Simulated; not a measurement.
**SnO: a failed or faulty run and its cure**

System: SnO (slab, 8 atoms in the cell).
Method of the first run: DFT, PBE, dispersion d3bj, plane waves, PAW, PAW set soft_1, no spin polarisation.

Some settings of this run were made unusual or wrong on purpose. Text and figures count atoms from 1; the logs count them from 0 in places.

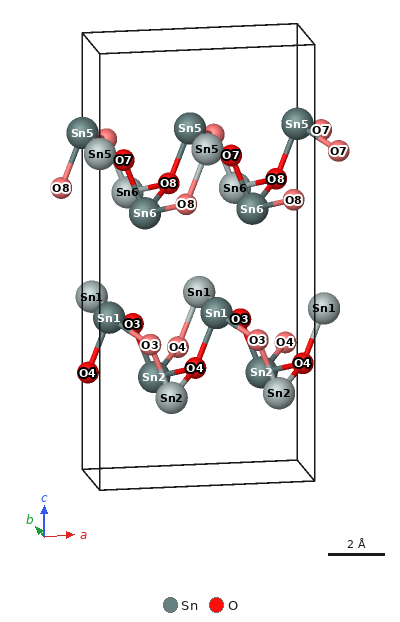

The structure (ball-and-stick view of the 2 × 1 repeat of the cell, with the vacuum cut short, seen slightly off an axis; neighbours outside the cell are drawn fainter; atoms are numbered from 1 in the order of the input).

## The input, the first run
```yaml
crystal:
  lattice:
    - [3.935969795, 0.0, 0.0]
    - [0.0, 3.3768435155, 0.0]
    - [0.0, 0.0, 22.828044232]
  atoms:
    - { symbol: Sn, position: [0.1287884791, 0.25, 0.3138254878] }
    - { symbol: Sn, position: [0.6287884791, 0.75, 0.1971259541] }
    - { symbol: O, position: [0.4312115209, 0.75, 0.2846501979] }
    - { symbol: O, position: [-0.0687884791, 0.25, 0.226301244] }
    - { symbol: Sn, position: [-0.0378781876, -0.25, 0.5969869382] }
    - { symbol: Sn, position: [0.4621218124, 0.25, 0.4802874046] }
    - { symbol: O, position: [0.2645448542, 0.25, 0.5678116484] }
    - { symbol: O, position: [-0.2354551458, -0.25, 0.5094626945] }
basis:
  ecutwfc: "120 eV"
kpoints:
  mp_grid: { grid: [7, 8, 1] }
hamiltonian:
  xc: pbe
  pseudopotentials: { kind: paw, paw: { folder: soft_1 } }
  dispersion: d3bj
scf:
  occupations: { method: gaussian, width: 0.05 }
  max_iter: 80
output:
  forces: true
  eigenvalues: true
efield:
  axis: 3
  dipole_correction: true
  ramp_width: 0.04
```

Launched with:
```bash
dft run input.yaml --threads 1 --pin off --max-ram 3072MiB --backend cpu --events-out ev --progress --plain --runs-dir out
```

Hardware: 1 thread of Arm Neoverse V2, 24 GiB of memory available, shared host.

## Output, shortened to warnings, some set-up lines, iterations and results (the first run)
```
Warning: basis.ecutwfc = 120 eV is below the records' recommended 420 eV, and the density's cutoff is lower with it unless basis.ecutrho_ratio is high enough to keep the records' density cutoff: compare with a run at a higher cutoff
WARN: efield: at this solve's end the planar-averaged density reaches 7.24e-4 e/Å³ inside the ramp window [0.8333, 0.9609] (bound 1e-5 e/Å³); the window's nearer edge stands 5.39 Å from this solve's nearest atom along the axis. Its work functions, free energy, forces, stress, dipole, levels and responses can be off, and this figure does not tell by how much. The cell may have no vacuum along …
Basis set: ecut = 120 eV, 909 PW (Γ), exchange–correlation on 30×30×180 points (8 copies of the dense FFT grid, shifted against one another)
Symmetry: 2 space group operations
k-points: 20 of 56 (time reversal used)
Initial density: superposition of atomic densities (neutral atoms: chi_scale 0, normalization atom)
[...]
SCF iter   1: F=—  HF=-25988.644616 eV  |F-HF|=—  |Δ(HF+E_count)|=         —  Δρ=2.94e-1  dr2=1.51e2  ethr=3.10e-3  p=0.000 e·Å  D=4.57e-6 V/Å  ΔV_dip=-0.00 eV  …
SCF iter   2: F=—  HF=-25899.155030 eV  |F-HF|=—  |Δ(HF+E_count)|=    8.95e1  Δρ=1.25e-1  dr2=2.51e1  ethr=3.10e-3  p=0.008 e·Å  D=4.95e-3 V/Å  ΔV_dip=-0.11 eV  …
SCF iter   3: F=—  HF=-25883.004003 eV  |F-HF|=—  |Δ(HF+E_count)|=    1.62e1  Δρ=3.02e-2  dr2=2.70e0  ethr=3.10e-3  p=-0.002 e·Å  D=-9.90e-4 V/Å  ΔV_dip=0.02 eV  …
SCF iter   4: F=—  HF=-25882.332573 eV  |F-HF|=—  |Δ(HF+E_count)|=   6.71e-1  Δρ=8.08e-3  dr2=1.41e-1  ethr=3.10e-3  p=0.007 e·Å  D=3.97e-3 V/Å  ΔV_dip=-0.09 eV  …
SCF iter   5: F=—  HF=-25882.318021 eV  |F-HF|=—  |Δ(HF+E_count)|=   1.46e-2  Δρ=1.52e-3  dr2=2.23e-2  ethr=1.76e-4  p=-0.000 e·Å  D=-1.29e-4 V/Å  ΔV_dip=0.00 eV  …
SCF iter   6: F=—  HF=-25882.314535 eV  |F-HF|=—  |Δ(HF+E_count)|=   3.49e-3  Δρ=5.74e-4  dr2=2.37e-3  ethr=2.79e-5  p=0.005 e·Å  D=3.23e-3 V/Å  ΔV_dip=-0.07 eV  …
SCF iter   7: F=—  HF=-25882.314363 eV  |F-HF|=—  |Δ(HF+E_count)|=   1.73e-4  Δρ=2.37e-4  dr2=2.76e-4  ethr=2.97e-6  p=0.004 e·Å  D=2.36e-3 V/Å  ΔV_dip=-0.05 eV  …
SCF iter   8: F=—  HF=-25882.314468 eV  |F-HF|=—  |Δ(HF+E_count)|=   1.05e-4  Δρ=7.11e-5  dr2=3.09e-5  ethr=3.45e-7  p=0.005 e·Å  D=2.84e-3 V/Å  ΔV_dip=-0.06 eV  …
SCF iter   9: F=—  HF=-25882.314583 eV  |F-HF|=—  |Δ(HF+E_count)|=   1.15e-4  Δρ=3.82e-5  dr2=1.11e-5  ethr=3.86e-8  p=0.004 e·Å  D=2.18e-3 V/Å  ΔV_dip=-0.05 eV  …
SCF iter  10: F=—  HF=-25882.314581 eV  |F-HF|=—  |Δ(HF+E_count)|=   2.06e-6  Δρ=1.18e-5  dr2=3.61e-7  ethr=1.39e-8  p=0.004 e·Å  D=2.47e-3 V/Å  ΔV_dip=-0.06 eV  …
SCF iter  11: F=-25882.314581 eV  HF=-25882.314581 eV  |F-HF|=5.82e-9  |Δ(HF+E_count)|=   2.77e-7  Δρ=3.99e-6  dr2=5.17e-8  ethr=1.25e-10  p=0.004 e·Å  D=2.46e-3 V/Å  …
SCF 1 converged in 11 iterations: F = -25882.314581 eV  dr2 = 5.17e-8
SCF converged after 11 iterations
Free energy (F): -25882.314581 eV
Harris-Foulkes:  -25882.314581 eV  (|F-HF|=5.82e-9)
Internal energy: -25882.314581 eV  (E = F + TS)
E sigma→0 (E₀):  -25882.314581 eV
Fermi energy:    1.379385 eV
Dipole field:    D = 0.002500 V/Å  (p = 0.004191 e·Å, saw-weighted, corrected)
Work function:   Φ+ = 6.6903 eV (in doubt: plateau slope 2.1e-1 eV/Å)   Φ− = 6.8001 eV (in doubt: plateau slope 1.6e-1 eV/Å)
Levels:          The Fermi level and band energies are counted from a zero that moves with the ramp; work functions are not
Vacuum region:   at the solve's end the planar-averaged density reaches 7.24e-4 e/Å³ inside the ramp window [0.8333, 0.9609] (bound 1e-5 e/Å³)
--- Per-component energies (eV) ---
  E_band       = -1265.152570
  E_kinetic    = 1879.458035
  E_local      = -43898.102032  (includes V_loc(G=0)·N_el)
  E_nonlocal   = 447.085667
  E_hartree    = 21186.023163
  E_xc         = -936.484465
  E_vxc        = -872.443967  (∫ρ·V_xc dr)
  E_paw        = -17812.310604  (= ΣΔE_a)
  E_vpaw       = -1193.308171  (= ΣTr[D̂ρ^β])
  E_aug_tail   = 0.114874  (compensation charges beyond the density's cutoff)
  E_efield     = 0.000005  (sawtooth field / dipole correction)
  E_vefield    = 0.000010  (∫n·V_field dr)
  E_ewald      = 13253.256558
  E_disp       = -1.355783  (pairwise vdW)
  E_smearing   = -0.000000  (= −TS)
  E_closure    = -0.000000  (closes the sum)
  Σ components = -25882.314581   (vs F -25882.314581, Δ=0.00e0)
--- Forces (eV/Å), atoms counted from 1 ---
  atom   1  Sn     0.30043058     0.00000000    -5.99561138
  atom   2  Sn     0.23199291     0.00000000     5.23564069
  atom   3  O     -0.26131613     0.00000000    -1.69859743
  atom   4  O     -0.19685559     0.00000000     2.01315980
  atom   5  Sn     0.26268610     0.00000000    -5.25850504
  atom   6  Sn     0.17259406     0.00000000     5.90772227
  atom   7  O     -0.23979262     0.00000000    -1.94963711
  atom   8  O     -0.26889928     0.00000000     1.74544381
  max |Σ_I F_I| component: 8.40e-4 eV/Å
```

What should be changed in this input?

The input was spoiled on purpose: a cutoff far too low (`basis.ecutwfc`). The plane-wave basis is far from complete, so energies, forces and above all the stress are wrong. The program still converged, but the numbers can't be taken as results for the intended system. The program warns: the cutoff is below the recommended one; the density in the vacuum is higher than it should be, so vacuum levels may be off.

A run of the same system that converges differs from this input as follows (lines with − go, lines with + come):
```diff
-  ecutwfc: "120 eV"
+  ecutwfc: 420
-  max_iter: 80
```

## Output, shortened to warnings, some set-up lines, iterations and results (the second run)
```
Basis set: ecut = 420 eV, 5987 PW (Γ), exchange–correlation on 54×48×320 points (8 copies of the dense FFT grid, shifted against one another)
Symmetry: 2 space group operations
k-points: 20 of 56 (time reversal used)
Initial density: superposition of atomic densities (neutral atoms: chi_scale 0, normalization atom)
[...]
SCF iter   1: F=—  HF=-26375.873912 eV  |F-HF|=—  |Δ(HF+E_count)|=         —  Δρ=9.56e-2  dr2=3.28e1  ethr=3.10e-3  p=-0.000 e·Å  D=-9.23e-8 V/Å  ΔV_dip=0.00 eV  …
SCF iter   2: F=—  HF=-26369.752458 eV  |F-HF|=—  |Δ(HF+E_count)|=    6.12e0  Δρ=6.74e-2  dr2=9.83e0  ethr=3.10e-3  p=0.007 e·Å  D=4.01e-3 V/Å  ΔV_dip=-0.09 eV  …
SCF iter   3: F=—  HF=-26367.928354 eV  |F-HF|=—  |Δ(HF+E_count)|=    1.82e0  Δρ=1.49e-2  dr2=6.12e-1  ethr=3.10e-3  p=0.008 e·Å  D=4.79e-3 V/Å  ΔV_dip=-0.11 eV  …
SCF iter   4: F=—  HF=-26367.873709 eV  |F-HF|=—  |Δ(HF+E_count)|=   5.46e-2  Δρ=6.11e-3  dr2=2.22e-1  ethr=7.65e-4  p=0.007 e·Å  D=4.12e-3 V/Å  ΔV_dip=-0.09 eV  …
SCF iter   5: F=—  HF=-26367.836507 eV  |F-HF|=—  |Δ(HF+E_count)|=   3.72e-2  Δρ=2.64e-3  dr2=3.44e-2  ethr=2.78e-4  p=0.011 e·Å  D=6.52e-3 V/Å  ΔV_dip=-0.15 eV  …
SCF iter   6: F=—  HF=-26367.830196 eV  |F-HF|=—  |Δ(HF+E_count)|=   6.31e-3  Δρ=9.94e-4  dr2=3.69e-3  ethr=4.30e-5  p=0.009 e·Å  D=5.56e-3 V/Å  ΔV_dip=-0.13 eV  …
SCF iter   7: F=—  HF=-26367.830121 eV  |F-HF|=—  |Δ(HF+E_count)|=   7.49e-5  Δρ=7.55e-4  dr2=2.43e-3  ethr=4.61e-6  p=0.010 e·Å  D=5.71e-3 V/Å  ΔV_dip=-0.13 eV  …
SCF iter   8: F=—  HF=-26367.829816 eV  |F-HF|=—  |Δ(HF+E_count)|=   3.04e-4  Δρ=4.06e-4  dr2=7.78e-4  ethr=3.04e-6  p=0.010 e·Å  D=5.87e-3 V/Å  ΔV_dip=-0.13 eV  …
SCF iter   9: F=—  HF=-26367.829668 eV  |F-HF|=—  |Δ(HF+E_count)|=   1.48e-4  Δρ=5.55e-5  dr2=1.41e-5  ethr=9.72e-7  p=0.010 e·Å  D=5.78e-3 V/Å  ΔV_dip=-0.13 eV  …
SCF iter  10: F=—  HF=-26367.829695 eV  |F-HF|=—  |Δ(HF+E_count)|=   2.65e-5  Δρ=2.07e-5  dr2=1.47e-6  ethr=1.76e-8  p=0.010 e·Å  D=5.90e-3 V/Å  ΔV_dip=-0.13 eV  …
SCF iter  11: F=—  HF=-26367.829694 eV  |F-HF|=—  |Δ(HF+E_count)|=   1.05e-7  Δρ=9.35e-6  dr2=2.38e-7  ethr=1.84e-9  p=0.010 e·Å  D=5.81e-3 V/Å  ΔV_dip=-0.13 eV  …
SCF iter  12: F=-26367.829694 eV  HF=-26367.829694 eV  |F-HF|=8.65e-9  |Δ(HF+E_count)|=   1.68e-8  Δρ=2.12e-6  dr2=1.40e-8  ethr=1.25e-10  p=0.010 e·Å  D=5.81e-3 V/Å  …
SCF 1 converged in 12 iterations: F = -26367.829694 eV  dr2 = 1.40e-8
SCF converged after 12 iterations
Free energy (F): -26367.829694 eV
Harris-Foulkes:  -26367.829694 eV  (|F-HF|=8.65e-9)
Internal energy: -26367.829694 eV  (E = F + TS)
E sigma→0 (E₀):  -26367.829694 eV
Fermi energy:    2.283504 eV
Dipole field:    D = 0.005886 V/Å  (p = 0.009870 e·Å, saw-weighted, corrected)
Work function:   Φ+ = 4.0843 eV   Φ− = 4.2187 eV
Levels:          The Fermi level and band energies are counted from a zero that moves with the ramp; work functions are not
--- Per-component energies (eV) ---
  E_band       = -958.916766
  E_kinetic    = 1339.291290
  E_local      = -44728.839987  (includes V_loc(G=0)·N_el)
  E_nonlocal   = 790.296125
  E_hartree    = 21892.598731
  E_xc         = -787.624236
  E_vxc        = -682.706862  (∫ρ·V_xc dr)
  E_paw        = -18125.456479  (= ΣΔE_a)
  E_vpaw       = -1462.160275  (= ΣTr[D̂ρ^β])
  E_aug_tail   = 0.004058  (compensation charges beyond the density's cutoff)
  E_efield     = 0.000029  (sawtooth field / dipole correction)
  E_vefield    = 0.000058  (∫n·V_field dr)
  E_ewald      = 13253.256558
  E_disp       = -1.355783  (pairwise vdW)
  E_smearing   = -0.000000  (= −TS)
  E_closure    = -0.000000  (closes the sum)
  Σ components = -26367.829694   (vs F -26367.829694, Δ=0.00e0)
--- Forces (eV/Å), atoms counted from 1 ---
  atom   1  Sn    -0.05900813     0.00000000     0.02408687
  atom   2  Sn     0.01412442     0.00000000     0.00092938
  atom   3  O     -0.01192697     0.00000000     0.06886820
  atom   4  O     -0.01953992     0.00000000    -0.05672497
  atom   5  Sn     0.00309717     0.00000000    -0.01067841
  atom   6  Sn     0.05889938     0.00000000    -0.01760663
  atom   7  O     -0.01461050     0.00000000     0.02060604
  atom   8  O      0.02897539     0.00000000    -0.02950201
  max |Σ_I F_I| component: 2.15e-5 eV/Å
```

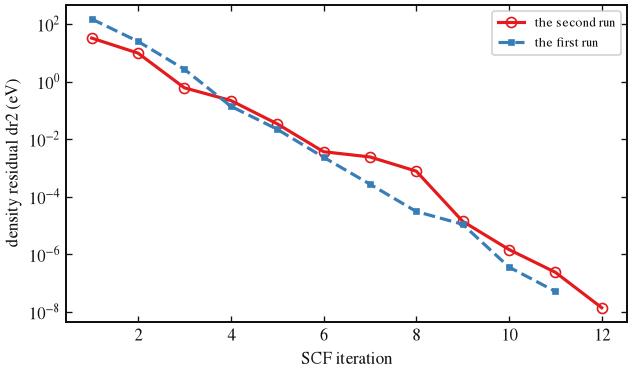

Convergence of the two runs: density residual dr2 against the SCF iteration. The second run takes 12 iterations in all, and the first run takes 11.

## The two runs side by side

```csv
quantity,the first run,the second run
outcome,converged,converged
free energy per atom (eV),−3235.2893,−3295.9787
gap on the mesh (eV),2.15,1.88
work function (eV),–,4.08
largest force (eV/Å),6.003,0.070
SCF iterations,11,12
irreducible k-points,20,20
plane waves at Γ,909,5987
wall time (shared host),6.7 s,34 s
```

The free energy of the second run is 60689.4 meV per atom lower, which comes mainly from the change of cutoff or grids; a solver setting shouldn't move a converged energy. The gap on the mesh goes from 2.15 to 1.88 eV. The largest force goes from 6.003 to 0.070 eV/Å. More plane waves can only lower the energy of a fixed Hamiltonian, so the higher cutoff gives the lower value. The SCF takes 12 iterations against 11. The plane waves at Γ go from 909 to 5987. On the same kind of shared host the second run took about 5.1 times as long.
